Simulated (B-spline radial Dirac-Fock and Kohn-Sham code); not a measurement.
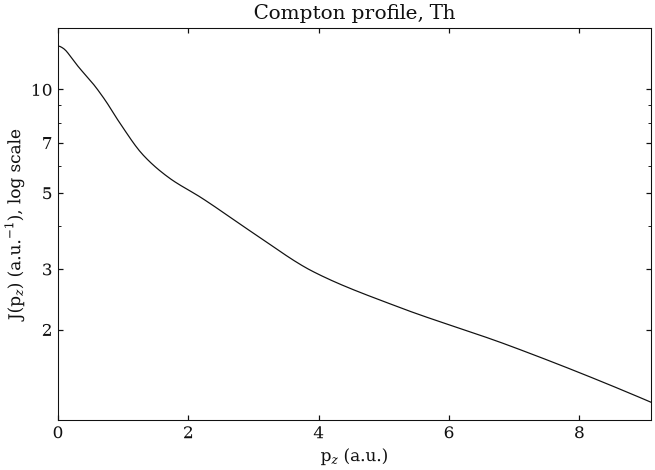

The total Compton profile J(pz). Species: the thorium atom ([Rn] 6d3 7s1), which is not the ground configuration. Level of theory: the impulse approximation on the Dirac–Fock momentum density (average of configuration); calculated with a B-spline radial code.

Q: What is the half width at half maximum?

A: About 1.2 a.u.

Q: What is the area under the whole profile, from −∞ to ∞?

A: 90, the number of electrons.

Q: What is the peak value?

A: J(0) = 13.4 a.u.⁻¹.
